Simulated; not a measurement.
**GaAs (slab): density, localisation and related maps**

```cif
data_structure
_symmetry_space_group_name_H-M 'P 1'
_symmetry_Int_Tables_number 1
_cell_length_a 4.0242
_cell_length_b 4.0242
_cell_length_c 18.6752
_cell_angle_alpha 90.000
_cell_angle_beta 90.000
_cell_angle_gamma 120.000
_cell_volume 261.91
loop_
_atom_site_label
_atom_site_type_symbol
_atom_site_fract_x
_atom_site_fract_y
_atom_site_fract_z
_atom_site_occupancy
Ga1 Ga 0.33333 0.66667 0.27243 1
As1 As 0.66667 0.33333 0.24096 1
Ga2 Ga 0.11111 0.22222 0.50148 1
As2 As 0.44444 0.88889 0.47001 1
```

A point of a scan over the structure, not its minimum; PAW files of the earlier set (soft_1).

All numbers below come from an electronic-structure code, DFT PBE+D3(BJ), scalar-relativistic, plane waves, PAW.

In a PAW calculation such maps are meaningful between the atoms, not at the nuclei.

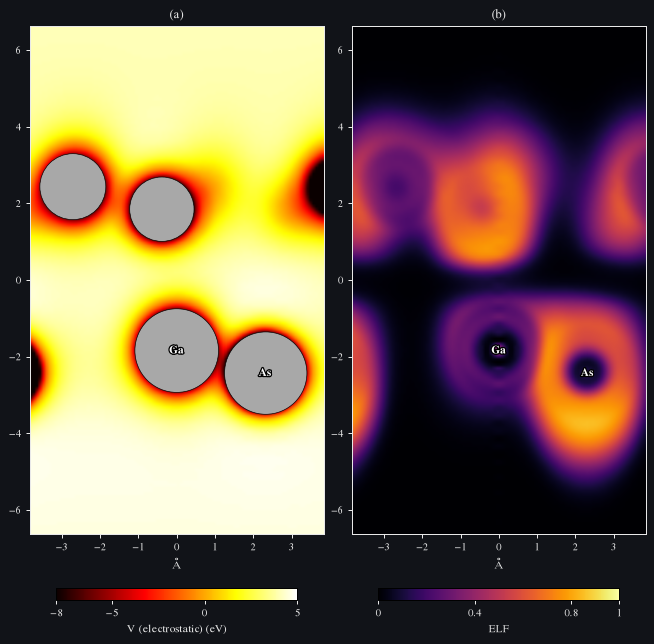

Figure 1. (a) electrostatic potential energy of an electron; (b) ELF on the (110) plane of the calculation cell, a cut from vacuum to vacuum. Grey discs cover the atomic cores in the potential map.

Interpret the plot.

- The plane passes through Ga and As nuclei.
- Atoms just off the plane (Ga, 0.7 Å away and As, 0.7 Å away) can leave unmarked features too.
- Ga–As (2.40 Å): the ELF is about 0.70 at the midpoint.
- The ELF also peaks beside As, away from the bonds: lone-pair regions.

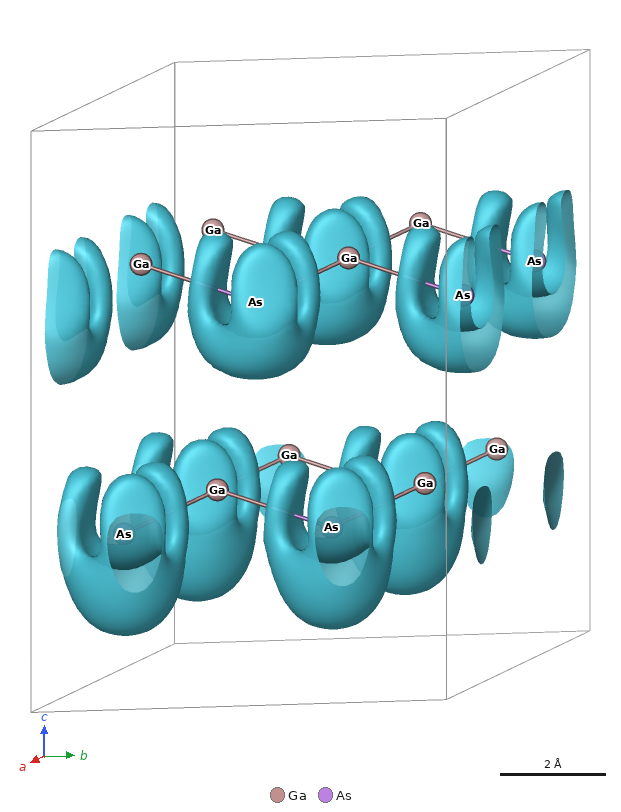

Figure 2. Isosurface of the ELF at 0.65 (cyan), seen slightly off an axis. Core shells and regions of very low density are left out. Sticks mark near contacts.

What do the ELF domains correspond to?

The ELF exceeds this value in two regions on As in which the atom's valence shell and bonds are merged, counted in one cell of 4 atoms. Counts are for one cell; the picture repeats the cell along the surface.

Metal or insulator at this level of theory?

It is gapped, with a Kohn–Sham gap of 0.37 eV on the k-point mesh (the band edges may lie off the mesh, which would make the gap smaller).

The PBE+D3(BJ) single point behind this (4 atoms in its input) took 7.8 s on one thread of AMD EPYC 9R45 (Zen 5), with a peak memory of 0.56 GiB. The command was `dft run input.yaml --threads 1 --pin off --max-ram 3072MiB --backend cpu --events-out ev --progress --plain --runs-dir out`. The host was shared with other jobs. The program was a development build.
